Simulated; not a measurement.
Run report: NaHf₁₂, molecular dynamics (part 1 of 2)

NaHf₁₂ (defect cell, 13 atoms in the cell), computed with DFT PBE, scalar-relativistic, plane waves, PAW, no spin polarisation.

It belongs to a series of runs on one base structure; here: dynamics from the start. Figures and captions count atoms from 1; the log counts them from 0 in places.

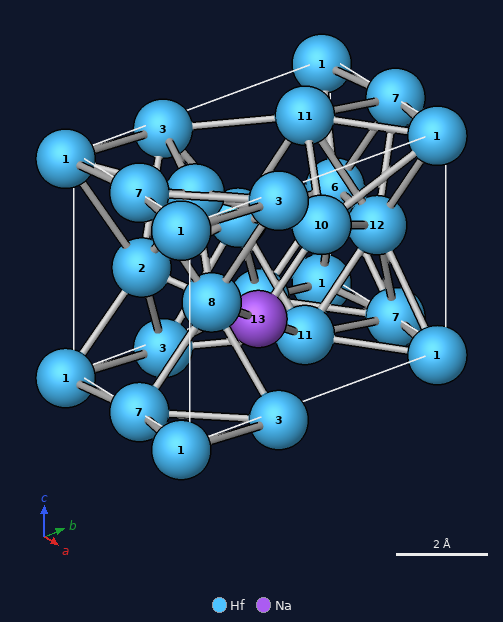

Fig. 1: The structure as given in the input (ball-and-stick view of the cell of the calculation, seen slightly off an axis; atoms are numbered from 1 in the order of the input). An atom can appear more than once, as a periodic image.

Input:
```yaml
accuracy: low
crystal:
  lattice:
    - [6.4, 0.0, 0.0]
    - [-4.8, 8.313844, 0.0]
    - [0.0, 0.0, 5.0624]
  atoms:
    - { symbol: Hf, position: [-0.02414616, -0.02140665, -0.02831609] }
    - { symbol: Hf, position: [0.12182703, 0.20929892, 0.42397196] }
    - { symbol: Hf, position: [0.00334199, 0.34658879, -0.04194574] }
    - { symbol: Hf, position: [0.17768914, 0.56047581, 0.5178655] }
    - { symbol: Hf, position: [0.05950526, 0.69770052, 0.05102556] }
    - { symbol: Hf, position: [0.20412793, 0.92765343, 0.50512326] }
    - { symbol: Hf, position: [0.52997534, 0.01643777, -0.01802056] }
    - { symbol: Hf, position: [0.69601249, 0.22377727, 0.44681959] }
    - { symbol: Hf, position: [0.44048858, 0.27387823, -0.16242493] }
    - { symbol: Hf, position: [0.73938747, 0.6329018, 0.63792812] }
    - { symbol: Hf, position: [0.48493594, 0.68305916, 0.03033811] }
    - { symbol: Hf, position: [0.64999241, 0.89055134, 0.49570851] }
    - { symbol: Na, position: [0.59159468, 0.45342121, 0.23747332] }
basis:
  ecutwfc: 420.0
kpoints:
  mp_grid: { grid: [3, 2, 3] }
hamiltonian:
  xc: pbe
scf:
  occupations: { method: fermi_dirac, width: 0.1 }
  lower_state_search: "off"
md:
  timestep: 2
  n_steps: 110
  ensemble: nvt_langevin
  temperature: 1500.0
  initial_velocities: maxwell_boltzmann
  seed: 976830
  friction: 0.05
```

Hardware: 4 threads of AMD EPYC (Zen 3), 24 GiB of memory available, shared host.

Launch command:
```bash
dft run input.yaml --threads 4 --pin off --max-ram 10240MiB --backend cpu --events-out ev --progress --plain --runs-dir out
```

The program's output:
```
Warning: md: disabling space-group detection — thermal motion breaks the input geometry's symmetry, so no spatial operation reduces the k-mesh or symmetrises the density; time reversal is kept, so that k and −k are solved as one point where they differ and the mesh holds both, and exact exchange and, on two spinor components, a DFT+U term hold to it where the run has them: on two components no moment then forms, and a state that bears one, which a typed moment (crystal.atoms[].spin; refused beside efield: under a hybrid functional) reaches, can lie lower, under hf by electronvolts; crystal.symmetry.detect: false (a key that needs symmetry detection or time reversal refuses this as the deck is read) with time_reversal: false beside it drops time reversal too
Engine: dft, x86_64-unknown-linux-gnu
Pseudopotentials: kind: paw
Pseudopotential: Hf, paw, valence charge 26, recommended cutoff 420 eV (normal), Hf.paw
Pseudopotential: Na, paw, valence charge 9, recommended cutoff 420 eV (normal), Na.paw
Functional definition: PBE
  parameter kappa = 0.804
  parameter beta = 0.06672455060314922
  exchange = pbe_x(kappa = kappa, mu = beta*pi^2/3)
  correlation = pbe_c(beta = beta)
Crystal: 13 atoms, lattice volume = 269.363 Å³
Basis set: ecut = 420 eV, 5259 PW (Γ), exchange–correlation on 90×144×72 points (8 copies of the dense FFT grid, shifted against one another)
Bands: 193, of which v1, the nominal top of the filled ones, is band 161 counted from 1 (160 counted from 0)
Symmetry: 1 space group operations
k-points: 10 of 18 (time reversal used)
Non-local potential: Hf, projectors of the file, l = 0: 3, l = 1: 2, l = 2: 2, l = 3: 3
Non-local potential: Na, projectors of the file, l = 0: 3, l = 1: 2, l = 2: 1
PAW form: soft (Blöchl's): semilocal exchange-correlation on the pseudo side does not see the compensation charge
PAW one-centre angular grid: Hf, 590 points (default); XC on 64 Gauss nodes
PAW one-centre angular grid: Na, 110 points (default); XC on 64 Gauss nodes
Initial density: superposition of atomic densities (neutral atoms: chi_scale 0, normalization atom), corrected by the library's trained network
Initial wavefunctions: pseudopotential atomic-orbital guess
Functional: x = pbe(κ = 0.804, μ = 0.2195149727645171), c = pbe(β = 0.06672455060314922)
SCF iter   1: F=—  HF=-190137.821059 eV  |F-HF|=—  |Δ(HF+E_count)|=         —  Δρ=6.41e-3  dr2=4.12e-1  ethr=1.77e-3  ⟨swp⟩=5.0  Hψ=5640  notcnv=0  defer=55
preconditioner: auto → Kerker (q_TF=auto, 2.809 Å⁻¹)  [metal: Δε(μ)=0.011 eV  Ē_g=17.324 eV  σ=0.100 eV  W_gap=0.03  n_scr=100 (ndim 8)  ℏωp=38.9 eV  f_vac=0.000  D(μ)=12.59/eV (n_scr^D=108)]
SCF iter   2: F=—  HF=-190137.785679 eV  |F-HF|=—  |Δ(HF+E_count)|=   3.54e-2  Δρ=3.28e-3  dr2=7.30e-2  ethr=1.28e-4  ⟨swp⟩=1.0  Hψ=2220  notcnv=0  defer=56
SCF iter   3: F=—  HF=-190137.779894 eV  |F-HF|=—  |Δ(HF+E_count)|=   5.79e-3  Δρ=1.26e-3  dr2=8.02e-3  ethr=2.27e-5  ⟨swp⟩=2.0  Hψ=2872  notcnv=0  defer=56
SCF iter   4: F=—  HF=-190137.776818 eV  |F-HF|=—  |Δ(HF+E_count)|=   3.08e-3  Δρ=7.70e-4  dr2=2.49e-3  ethr=2.50e-6  ⟨swp⟩=2.0  Hψ=3469  notcnv=0  defer=56
SCF iter   5: F=—  HF=-190137.776524 eV  |F-HF|=—  |Δ(HF+E_count)|=   2.94e-4  Δρ=1.96e-4  dr2=1.47e-4  ethr=7.75e-7  ⟨swp⟩=2.0  Hψ=3465  notcnv=0  defer=56
SCF iter   6: F=—  HF=-190137.776476 eV  |F-HF|=—  |Δ(HF+E_count)|=   4.78e-5  Δρ=7.15e-5  dr2=2.66e-5  ethr=4.58e-8  ⟨swp⟩=2.0  Hψ=3467  notcnv=0  defer=56
SCF iter   7: F=—  HF=-190137.776463 eV  |F-HF|=—  |Δ(HF+E_count)|=   1.35e-5  Δρ=4.74e-5  dr2=8.30e-6  ethr=8.30e-9  ⟨swp⟩=2.0  Hψ=3447  notcnv=0  defer=56
SCF iter   8: F=—  HF=-190137.776458 eV  |F-HF|=—  |Δ(HF+E_count)|=   4.50e-6  Δρ=1.51e-5  dr2=9.52e-7  ethr=2.59e-9  ⟨swp⟩=2.0  Hψ=3466  notcnv=0  defer=56
SCF iter   9: F=—  HF=-190137.776458 eV  |F-HF|=—  |Δ(HF+E_count)|=   2.09e-7  Δρ=6.74e-6  dr2=2.08e-7  ethr=2.97e-10  ⟨swp⟩=2.0  Hψ=3464  notcnv=0  defer=56
SCF iter  10: F=—  HF=-190137.776458 eV  |F-HF|=—  |Δ(HF+E_count)|=   3.13e-8  Δρ=3.28e-6  dr2=4.53e-8  ethr=6.48e-11  ⟨swp⟩=2.0  Hψ=3465  notcnv=0  defer=56
SCF iter  11: F=-190137.776458 eV  HF=-190137.776458 eV  |F-HF|=1.38e-8  |Δ(HF+E_count)|=   3.58e-8  Δρ=1.55e-6  dr2=1.20e-8  ethr=4.05e-12  ⟨swp⟩=6.0  Hψ=8686  notcnv=0
SCF 1 converged in 11 iterations: F = -190137.776458 eV  dr2 = 1.20e-8
  greatest PAW one-centre occupation: 1.001 electrons in one spin orbital (limit 2), on the Na atom at site 12 (counted from 0), in its partial waves of l = 1
md step     0: t =     0.00 fs  T =  1384.6 K  F+E_penalty+E_count = -190137.77645794 eV  E_kin = 2.326680 eV  (11 SCF iters)
Initial density: handed on by an earlier stage of this run
Initial wavefunctions: those handed on with the density
iter 1 solved again at ethr=3.68e-6 eV; its pass at ethr=3.10e-3 eV (dr2=1.18e-2 eV) is discarded
SCF iter   1: F=—  HF=-190137.771862 eV  |F-HF|=—  |Δ(HF+E_count)|=         —  Δρ=1.19e-3  dr2=1.21e-2  ethr=3.68e-6  ⟨swp⟩=2.0  Hψ=8705  notcnv=0
preconditioner: auto → Kerker (q_TF=auto, 2.809 Å⁻¹)  [metal: Δε(μ)=0.009 eV  Ē_g=17.338 eV  σ=0.100 eV  W_gap=0.02  n_scr=100 (ndim 8)  ℏωp=38.9 eV  f_vac=0.000  D(μ)=12.55/eV (n_scr^D=104)]
SCF iter   2: F=—  HF=-190137.770592 eV  |F-HF|=—  |Δ(HF+E_count)|=   1.27e-3  Δρ=6.03e-4  dr2=2.47e-3  ethr=3.68e-6  ⟨swp⟩=1.2  Hψ=1932  notcnv=0
SCF iter   3: F=—  HF=-190137.770259 eV  |F-HF|=—  |Δ(HF+E_count)|=   3.33e-4  Δρ=2.40e-4  dr2=4.07e-4  ethr=7.69e-7  ⟨swp⟩=2.0  Hψ=2858  notcnv=0
SCF iter   4: F=—  HF=-190137.770104 eV  |F-HF|=—  |Δ(HF+E_count)|=   1.55e-4  Δρ=1.31e-4  dr2=1.02e-4  ethr=1.27e-7  ⟨swp⟩=2.0  Hψ=3523  notcnv=0
SCF iter   5: F=—  HF=-190137.770076 eV  |F-HF|=—  |Δ(HF+E_count)|=   2.75e-5  Δρ=3.56e-5  dr2=4.85e-6  ethr=3.18e-8  ⟨swp⟩=2.0  Hψ=2182  notcnv=0
SCF iter   6: F=—  HF=-190137.770061 eV  |F-HF|=—  |Δ(HF+E_count)|=   1.54e-5  Δρ=1.46e-5  dr2=1.13e-6  ethr=1.51e-9  ⟨swp⟩=2.0  Hψ=3530  notcnv=0
SCF iter   7: F=—  HF=-190137.770061 eV  |F-HF|=—  |Δ(HF+E_count)|=   4.34e-7  Δρ=8.26e-6  dr2=2.83e-7  ethr=3.53e-10  ⟨swp⟩=2.0  Hψ=3528  notcnv=0
SCF iter   8: F=—  HF=-190137.770060 eV  |F-HF|=—  |Δ(HF+E_count)|=   8.72e-8  Δρ=2.44e-6  dr2=3.12e-8  ethr=8.81e-11  ⟨swp⟩=2.0  Hψ=3272  notcnv=0
SCF iter   9: F=-190137.770060 eV  HF=-190137.770060 eV  |F-HF|=7.60e-9  |Δ(HF+E_count)|=   1.98e-9  Δρ=1.00e-6  dr2=4.74e-9  ethr=4.05e-12  ⟨swp⟩=6.0  Hψ=8684  notcnv=0
SCF 2 converged in 9 iterations: F = -190137.770060 eV  dr2 = 4.74e-9
md step     1: t =     2.00 fs  T =  1830.9 K  F+E_penalty+E_count = -190137.77006041 eV  E_kin = 3.076578 eV  (9 SCF iters)
[... from here on the SCF iterations and repeated set-up lines of each step are left out, up to the last step ...]
md step     2: t =     4.00 fs  T =  1657.6 K  F+E_penalty+E_count = -190137.75071070 eV  E_kin = 2.785327 eV  (9 SCF iters)
md step     3: t =     6.00 fs  T =  1540.8 K  F+E_penalty+E_count = -190137.72163417 eV  E_kin = 2.589208 eV  (9 SCF iters)
md step     4: t =     8.00 fs  T =  1484.4 K  F+E_penalty+E_count = -190137.68469238 eV  E_kin = 2.494293 eV  (9 SCF iters)
md step     5: t =    10.00 fs  T =  1452.9 K  F+E_penalty+E_count = -190137.64084805 eV  E_kin = 2.441462 eV  (8 SCF iters)
md step     6: t =    12.00 fs  T =  1347.0 K  F+E_penalty+E_count = -190137.59429910 eV  E_kin = 2.263404 eV  (8 SCF iters)
md step     7: t =    14.00 fs  T =  1052.4 K  F+E_penalty+E_count = -190137.54763053 eV  E_kin = 1.768459 eV  (9 SCF iters)
md step     8: t =    16.00 fs  T =  1041.8 K  F+E_penalty+E_count = -190137.49898712 eV  E_kin = 1.750680 eV  (8 SCF iters)
md step     9: t =    18.00 fs  T =  1260.8 K  F+E_penalty+E_count = -190137.44402951 eV  E_kin = 2.118586 eV  (8 SCF iters)
md step    10: t =    20.00 fs  T =  1220.4 K  F+E_penalty+E_count = -190137.38996217 eV  E_kin = 2.050698 eV  (9 SCF iters)
md step    11: t =    22.00 fs  T =  1254.0 K  F+E_penalty+E_count = -190137.33616051 eV  E_kin = 2.107243 eV  (8 SCF iters)
md step    12: t =    24.00 fs  T =  1516.4 K  F+E_penalty+E_count = -190137.27321569 eV  E_kin = 2.548180 eV  (8 SCF iters)
md step    13: t =    26.00 fs  T =  1368.3 K  F+E_penalty+E_count = -190137.21721951 eV  E_kin = 2.299233 eV  (9 SCF iters)
md step    14: t =    28.00 fs  T =  1469.7 K  F+E_penalty+E_count = -190137.15808751 eV  E_kin = 2.469611 eV  (7 SCF iters)
md step    15: t =    30.00 fs  T =  1333.7 K  F+E_penalty+E_count = -190137.07821650 eV  E_kin = 2.241175 eV  (8 SCF iters)
md step    16: t =    32.00 fs  T =  1365.8 K  F+E_penalty+E_count = -190136.99895358 eV  E_kin = 2.295122 eV  (8 SCF iters)
md step    17: t =    34.00 fs  T =  1685.7 K  F+E_penalty+E_count = -190136.93425679 eV  E_kin = 2.832629 eV  (8 SCF iters)
md step    18: t =    36.00 fs  T =  1533.3 K  F+E_penalty+E_count = -190136.88564871 eV  E_kin = 2.576584 eV  (9 SCF iters)
md step    19: t =    38.00 fs  T =  1163.7 K  F+E_penalty+E_count = -190136.85611088 eV  E_kin = 1.955527 eV  (8 SCF iters)
md step    20: t =    40.00 fs  T =  1256.8 K  F+E_penalty+E_count = -190136.83762328 eV  E_kin = 2.111845 eV  (9 SCF iters)
md step    21: t =    42.00 fs  T =  1367.2 K  F+E_penalty+E_count = -190136.82113784 eV  E_kin = 2.297333 eV  (8 SCF iters)
md step    22: t =    44.00 fs  T =  1666.4 K  F+E_penalty+E_count = -190136.81125590 eV  E_kin = 2.800147 eV  (8 SCF iters)
md step    23: t =    46.00 fs  T =  1800.8 K  F+E_penalty+E_count = -190136.80081835 eV  E_kin = 3.026049 eV  (9 SCF iters)
md step    24: t =    48.00 fs  T =  1687.8 K  F+E_penalty+E_count = -190136.77934383 eV  E_kin = 2.836176 eV  (9 SCF iters)
md step    25: t =    50.00 fs  T =  2021.0 K  F+E_penalty+E_count = -190136.74913494 eV  E_kin = 3.396076 eV  (8 SCF iters)
md step    26: t =    52.00 fs  T =  1854.7 K  F+E_penalty+E_count = -190136.70372550 eV  E_kin = 3.116547 eV  (9 SCF iters)
md step    27: t =    54.00 fs  T =  1648.1 K  F+E_penalty+E_count = -190136.64356538 eV  E_kin = 2.769383 eV  (8 SCF iters)
md step    28: t =    56.00 fs  T =  1466.0 K  F+E_penalty+E_count = -190136.58995780 eV  E_kin = 2.463389 eV  (8 SCF iters)
md step    29: t =    58.00 fs  T =  1205.1 K  F+E_penalty+E_count = -190136.54642468 eV  E_kin = 2.024993 eV  (9 SCF iters)
md step    30: t =    60.00 fs  T =  1277.2 K  F+E_penalty+E_count = -190136.50812071 eV  E_kin = 2.146172 eV  (9 SCF iters)
md step    31: t =    62.00 fs  T =  1200.4 K  F+E_penalty+E_count = -190136.47531875 eV  E_kin = 2.017131 eV  (8 SCF iters)
md step    32: t =    64.00 fs  T =  1144.3 K  F+E_penalty+E_count = -190136.44185398 eV  E_kin = 1.922859 eV  (9 SCF iters)
md step    33: t =    66.00 fs  T =  1266.6 K  F+E_penalty+E_count = -190136.40995965 eV  E_kin = 2.128310 eV  (8 SCF iters)
md step    34: t =    68.00 fs  T =  1281.6 K  F+E_penalty+E_count = -190136.36729746 eV  E_kin = 2.153541 eV  (8 SCF iters)
md step    35: t =    70.00 fs  T =  1178.7 K  F+E_penalty+E_count = -190136.31559524 eV  E_kin = 1.980670 eV  (8 SCF iters)
md step    36: t =    72.00 fs  T =  1426.8 K  F+E_penalty+E_count = -190136.26954846 eV  E_kin = 2.397645 eV  (8 SCF iters)
md step    37: t =    74.00 fs  T =  1602.4 K  F+E_penalty+E_count = -190136.22485777 eV  E_kin = 2.692605 eV  (8 SCF iters)
md step    38: t =    76.00 fs  T =  1698.5 K  F+E_penalty+E_count = -190136.16764035 eV  E_kin = 2.854082 eV  (8 SCF iters)
md step    39: t =    78.00 fs  T =  1939.2 K  F+E_penalty+E_count = -190136.10442948 eV  E_kin = 3.258562 eV  (8 SCF iters)
md step    40: t =    80.00 fs  T =  2142.8 K  F+E_penalty+E_count = -190136.06197444 eV  E_kin = 3.600766 eV  (10 SCF iters)
md step    41: t =    82.00 fs  T =  2682.3 K  F+E_penalty+E_count = -190136.03616101 eV  E_kin = 4.507355 eV  (8 SCF iters)
md step    42: t =    84.00 fs  T =  2442.7 K  F+E_penalty+E_count = -190136.00035357 eV  E_kin = 4.104726 eV  (8 SCF iters)
md step    43: t =    86.00 fs  T =  2609.6 K  F+E_penalty+E_count = -190135.97065470 eV  E_kin = 4.385071 eV  (8 SCF iters)
md step    44: t =    88.00 fs  T =  2154.4 K  F+E_penalty+E_count = -190135.95994670 eV  E_kin = 3.620251 eV  (8 SCF iters)
md step    45: t =    90.00 fs  T =  1961.9 K  F+E_penalty+E_count = -190135.95820027 eV  E_kin = 3.296788 eV  (8 SCF iters)
md step    46: t =    92.00 fs  T =  2009.4 K  F+E_penalty+E_count = -190135.95779923 eV  E_kin = 3.376587 eV  (8 SCF iters)
md step    47: t =    94.00 fs  T =  1810.4 K  F+E_penalty+E_count = -190135.94516953 eV  E_kin = 3.042132 eV  (8 SCF iters)
md step    48: t =    96.00 fs  T =  1617.1 K  F+E_penalty+E_count = -190135.92732794 eV  E_kin = 2.717331 eV  (8 SCF iters)
md step    49: t =    98.00 fs  T =  1821.0 K  F+E_penalty+E_count = -190135.93309449 eV  E_kin = 3.060031 eV  (8 SCF iters)
md step    50: t =   100.00 fs  T =  1848.8 K  F+E_penalty+E_count = -190135.94979623 eV  E_kin = 3.106646 eV  (9 SCF iters)
md step    51: t =   102.00 fs  T =  1734.3 K  F+E_penalty+E_count = -190135.95163976 eV  E_kin = 2.914211 eV  (8 SCF iters)
md step    52: t =   104.00 fs  T =  2109.0 K  F+E_penalty+E_count = -190135.92718726 eV  E_kin = 3.543870 eV  (8 SCF iters)
md step    53: t =   106.00 fs  T =  2263.8 K  F+E_penalty+E_count = -190135.89356713 eV  E_kin = 3.803982 eV  (8 SCF iters)
md step    54: t =   108.00 fs  T =  2050.5 K  F+E_penalty+E_count = -190135.85883287 eV  E_kin = 3.445601 eV  (8 SCF iters)
md step    55: t =   110.00 fs  T =  1687.7 K  F+E_penalty+E_count = -190135.82584872 eV  E_kin = 2.835995 eV  (7 SCF iters)
md step    56: t =   112.00 fs  T =  1684.2 K  F+E_penalty+E_count = -190135.80739709 eV  E_kin = 2.830067 eV  (8 SCF iters)
md step    57: t =   114.00 fs  T =  1678.8 K  F+E_penalty+E_count = -190135.78551272 eV  E_kin = 2.821101 eV  (8 SCF iters)
md step    58: t =   116.00 fs  T =  1643.8 K  F+E_penalty+E_count = -190135.75680461 eV  E_kin = 2.762193 eV  (8 SCF iters)
md step    59: t =   118.00 fs  T =  1453.8 K  F+E_penalty+E_count = -190135.73306799 eV  E_kin = 2.442959 eV  (8 SCF iters)
md step    60: t =   120.00 fs  T =  1875.3 K  F+E_penalty+E_count = -190135.73656372 eV  E_kin = 3.151208 eV  (9 SCF iters)
md step    61: t =   122.00 fs  T =  2194.2 K  F+E_penalty+E_count = -190135.74777256 eV  E_kin = 3.687029 eV  (8 SCF iters)
md step    62: t =   124.00 fs  T =  1938.4 K  F+E_penalty+E_count = -190135.73658270 eV  E_kin = 3.257230 eV  (9 SCF iters)
md step    63: t =   126.00 fs  T =  1636.8 K  F+E_penalty+E_count = -190135.71291941 eV  E_kin = 2.750418 eV  (8 SCF iters)
md step    64: t =   128.00 fs  T =  1751.8 K  F+E_penalty+E_count = -190135.69328175 eV  E_kin = 2.943707 eV  (8 SCF iters)
md step    65: t =   130.00 fs  T =  1890.4 K  F+E_penalty+E_count = -190135.68316008 eV  E_kin = 3.176631 eV  (9 SCF iters)
md step    66: t =   132.00 fs  T =  1769.2 K  F+E_penalty+E_count = -190135.67683802 eV  E_kin = 2.972941 eV  (8 SCF iters)
md step    67: t =   134.00 fs  T =  1836.8 K  F+E_penalty+E_count = -190135.66586165 eV  E_kin = 3.086488 eV  (8 SCF iters)
md step    68: t =   136.00 fs  T =  2210.6 K  F+E_penalty+E_count = -190135.65661960 eV  E_kin = 3.714599 eV  (8 SCF iters)
md step    69: t =   138.00 fs  T =  2334.9 K  F+E_penalty+E_count = -190135.65669138 eV  E_kin = 3.923590 eV  (8 SCF iters)
md step    70: t =   140.00 fs  T =  2390.2 K  F+E_penalty+E_count = -190135.64495164 eV  E_kin = 4.016513 eV  (11 SCF iters)
md step    71: t =   142.00 fs  T =  2627.1 K  F+E_penalty+E_count = -190135.60082078 eV  E_kin = 4.414464 eV  (8 SCF iters)
md step    72: t =   144.00 fs  T =  2095.5 K  F+E_penalty+E_count = -190135.55022084 eV  E_kin = 3.521156 eV  (8 SCF iters)
md step    73: t =   146.00 fs  T =  1892.4 K  F+E_penalty+E_count = -190135.51269929 eV  E_kin = 3.179906 eV  (8 SCF iters)
md step    74: t =   148.00 fs  T =  1519.7 K  F+E_penalty+E_count = -190135.47268763 eV  E_kin = 2.553755 eV  (8 SCF iters)
md step    75: t =   150.00 fs  T =  1240.6 K  F+E_penalty+E_count = -190135.43815078 eV  E_kin = 2.084737 eV  (8 SCF iters)
md step    76: t =   152.00 fs  T =  1124.5 K  F+E_penalty+E_count = -190135.41931498 eV  E_kin = 1.889591 eV  (8 SCF iters)
md step    77: t =   154.00 fs  T =  1313.9 K  F+E_penalty+E_count = -190135.40188989 eV  E_kin = 2.207775 eV  (8 SCF iters)
md step    78: t =   156.00 fs  T =  1124.1 K  F+E_penalty+E_count = -190135.38397523 eV  E_kin = 1.888890 eV  (8 SCF iters)
md step    79: t =   158.00 fs  T =   977.5 K  F+E_penalty+E_count = -190135.36551264 eV  E_kin = 1.642568 eV  (8 SCF iters)
```

The PBE dynamics run behind this (13 atoms in its input) took 26 min of wall time on 4 threads of AMD EPYC 7B13 (Zen 3). The machine was shared, and the program was a development build.
